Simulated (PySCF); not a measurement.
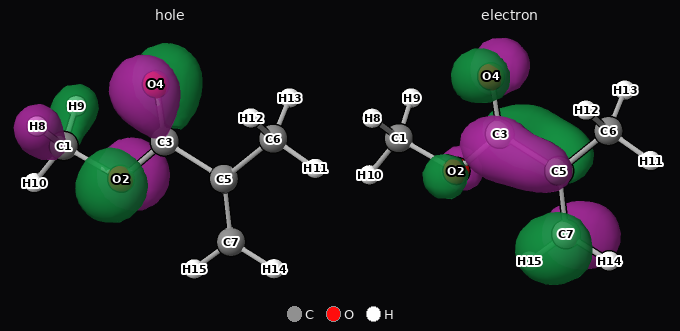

Figure 1: C5H8O2, SMILES `COC(=O)C(C)=C`. Leading natural transition orbital pair of T₃ (TDA triplet states); the surfaces enclose about 78 % of each orbital's density.

PySCF calculation, PBE/def2-SVP, gas phase; geometry: GFN2-xTB. No frequency check shows the geometry to be a minimum. Without diffuse functions Rydberg states are missing, so the states' numbers hold for this basis only.

Cartesian coordinates (Å):

```
C1      -2.5301   -0.1608    0.0001
O2      -1.1938   -0.6378    0.0014
C3      -0.2382    0.3058    0.0002
O4      -0.4853    1.4872   -0.0012
C5       1.1382   -0.2592    0.0001
C6       2.2262    0.7667    0.0016
C7       1.3508   -1.5707   -0.0009
H8      -2.7170    0.4494    0.8855
H9      -2.7161    0.4474   -0.8889
H10     -3.1672   -1.0414    0.0007
H11      3.2049    0.2961   -0.0021
H12      2.1297    1.4071    0.8756
H13      2.1306    1.4052   -0.8760
H14      2.3490   -1.9758   -0.0004
H15      0.5373   -2.2742   -0.0022
```

Where does the state lie, and where do hole and electron sit?

Answer. 4.79 eV (259 nm), spin-forbidden from the singlet ground state; the leading pair carries 100 %; hole on O2 (42 %), O4 (35 %) and C1 and C3 (7 % each), electron on C7 (26 %), C3 (22 %) and O4 (19 %); their centroids lie 1.6 Å apart. In canonical orbitals it is mainly HOMO−2 → LUMO (96 %). The HOMO–LUMO gap is 4.18 eV.

Cost of the run: 4 min on 1 thread of Intel(R) Xeon(R) Platinum 8259CL CPU @ 2.50GHz (Skylake/Cascade Lake), on a shared host, peak memory 0.71 GiB.
